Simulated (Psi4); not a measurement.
# B2H2F2 (SMILES BB(F)F) at MP2/CBS (density fitting, density fitting for correlation, extrapolation mp2/jun-cc-pv[dt]z)

Aim: the vertical electron affinity of B2H2F2 at MP2/CBS (density fitting, density fitting for correlation, extrapolation mp2/jun-cc-pv[dt]z), from 2 runs. 

The calculation is run with Psi4 1.11.

3 further runs of the same task are left out: 3 set aside as unsound or not needed.

### 1 The system as given

B2H2F2: 6 atoms, total charge 0, spin state singlet. As SMILES, `BB(F)F`. Geometry: relaxed at GFN2-xTB.

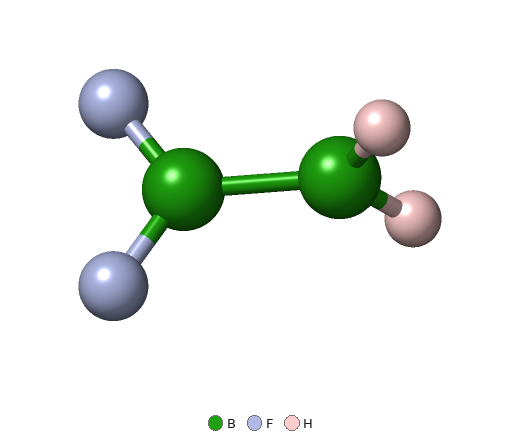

The structure, seen from a chosen angle (boron green, fluorine light blue, hydrogen pink).

### 2 The energy at MP2/CBS (density fitting, density fitting for correlation, extrapolation mp2/jun-cc-pv[dt]z)

run.py reads:

```python
import psi4

psi4.set_memory('1600 MB')
psi4.set_num_threads(1)
psi4.core.set_output_file('b2f2h2.out', False)

m = psi4.geometry("""
B     -0.72576822     1.36685780    -0.59140869
B      0.65205000    -1.22852985     0.54116087
F      1.22076308    -3.23738431    -0.84757996
F      1.32399881    -1.55171081     2.93279825
H     -2.92072290     1.58901401    -0.65813492
H      0.44967923     3.06173427    -1.37685445
units bohr
no_reorient
no_com
""")

psi4.set_options(dict(reference='rhf', freeze_core=True))

e = psi4.energy("mp2/jun-cc-pv[dt]z")
print(f'mp2/jun-cc-pv[dt]z energy: {e:.10f} Eh')
```

On the command line:

```console
$ python run.py
```

b2f2h2.out:

```text
[...]
  Running in c1 symmetry.
[...]
  Nuclear repulsion =   93.948527891062440
[...]
  Multiplicity = 1
[...]
  Nalpha       = 15
  Nbeta        = 15
[...]
    Number of basis functions: 184
[...]
   @DF-RHF iter   1:  -249.54365085190156   -1.24058e+00   2.10325e-03 DIIS/ADIIS
[...]
   @DF-RHF iter  10:  -249.51196080003351   -6.02540e-12   5.72874e-09 DIIS
[...]
    Orbital Energies [Eh]
    ---------------------
    Doubly Occupied:
       1A    -26.320979     2A    -26.320591     3A     -7.718208
       4A     -7.627585     5A     -1.653544     6A     -1.613459
       7A     -0.830320     8A     -0.767308     9A     -0.754586
      10A     -0.712616    11A     -0.686791    12A     -0.654781
      13A     -0.642856    14A     -0.521057    15A     -0.491973
[...]
  @DF-RHF Final Energy:  -249.51196080003351
   => Energetics <=
    Nuclear Repulsion Energy =             93.9485278910624402
    One-Electron Energy =                -532.2876675004279150
    Two-Electron Energy =                 188.8271788093319685
    Total Energy =                       -249.5119608000335063
[...]
 Multipole Moments:
 ------------------------------------------------------------------------------------
     Multipole            Electronic (a.u.)      Nuclear  (a.u.)        Total (a.u.)
 ------------------------------------------------------------------------------------
 L = 1.  Multiply by 2.5417464519 to convert [e a0] to [Debye]
 Dipole X            :        -20.3915421           20.0632222           -0.3283199
 Dipole Y            :         38.3776038          -37.7594680            0.6181357
 Dipole Z            :        -16.7424477           16.4807361           -0.2617116
 Magnitude           :                                                    0.7472474
[...]
```

Standard output:

```text
mp2/jun-cc-pv[dt]z energy: -250.3598484948 Eh
```

Run time: 7.5 s. Hardware: 1 thread of Intel Xeon Platinum 8488C (Sapphire Rapids), shared host; peak memory 0.33 GiB.

### 3 The doublet anion

input.inp reads:

```
memory 1.6 GB

molecule {
  -1 2
  B     -0.384060     0.723310    -0.312960
  B      0.345050    -0.650110     0.286370
  F      0.646000    -1.713150    -0.448520
  F      0.700630    -0.821130     1.551970
  H     -1.545580     0.840870    -0.348270
  H      0.237960     1.620200    -0.728600
  no_reorient
  no_com
}

set reference uhf
set freeze_core true

energy_value, wavefunction = energy('mp2/jun-cc-pv[dt]z', return_wfn=True)
print_variables()
```

On the command line:

```console
$ psi4 -i input.inp -o input.out -n 1
```

input.out:

```text
[...]
  Running in c1 symmetry.
[...]
  Nuclear repulsion =   93.948527783027771
[...]
  Multiplicity = 2
[...]
  Nalpha       = 16
  Nbeta        = 15
[...]
    Number of basis functions: 184
[...]
   @DF-UHF iter   1:  -249.46670450025005   -1.16363e+00   2.63916e-03 DIIS/ADIIS
[...]
   @DF-UHF iter  15:  -249.50097310695730   -1.13687e-12   4.91724e-09 DIIS
[...]
   @S^2 Observed:                7.564374350E-01
[...]
    Orbital Energies [Eh]
    ---------------------
    Alpha Occupied:
       1A    -26.133546     2A    -26.132988     3A     -7.503097
       4A     -7.339218     5A     -1.469135     6A     -1.429039
       7A     -0.643701     8A     -0.572201     9A     -0.562914
      10A     -0.528651    11A     -0.473069    12A     -0.469529
      13A     -0.460596    14A     -0.261857    15A     -0.245405
      16A     -0.010821
    Alpha Virtual:
      17A      0.148370    18A      0.175351    19A      0.177819
      20A      0.184055    21A      0.199506    22A      0.215853
      23A      0.221553    24A      0.297972    25A      0.347655
[...]
  @DF-UHF Final Energy:  -249.50097310695730
   => Energetics <=
    Nuclear Repulsion Energy =             93.9485277830277710
    One-Electron Energy =                -538.5165886060219691
    Two-Electron Energy =                 195.0670877160368946
    Total Energy =                       -249.5009731069573036
  UHF NO Occupations:
  HONO-2 :   14  A 1.9996185
  HONO-1 :   15  A 1.9974915
[...]
 Multipole Moments:
 ------------------------------------------------------------------------------------
     Multipole            Electronic (a.u.)      Nuclear  (a.u.)        Total (a.u.)
 ------------------------------------------------------------------------------------
 L = 1.  Multiply by 2.5417464519 to convert [e a0] to [Debye]
 Dipole X            :        -19.7074269           20.0632223            0.3557954
 Dipole Y            :         37.0835199          -37.7594681           -0.6759482
 Dipole Z            :        -16.1974670           16.4807362            0.2832692
 Magnitude           :                                                    0.8147011
[...]
```

It took 10 s on 1 thread of Intel Xeon Platinum 8488C (Sapphire Rapids), shared host; peak memory 0.34 GiB.

### 4 What came out

Level: MP2/CBS (density fitting, density fitting for correlation, extrapolation mp2/jun-cc-pv[dt]z).

```
                                         quantity          value
                     singlet B2H2F2: total energy  -250.35985 Eh
               singlet B2H2F2: correlation energy     -761.7 mEh
                      doublet anion: total energy  -250.37543 Eh
                doublet anion: correlation energy     -788.5 mEh
 doublet anion: ⟨S²⟩ of the reference determinant          0.756
vertical electron affinity (to the doublet anion)       0.424 eV
```

In words: At fixed nuclei the extra electron is bound by 0.42 eV (40.9 kJ/mol).
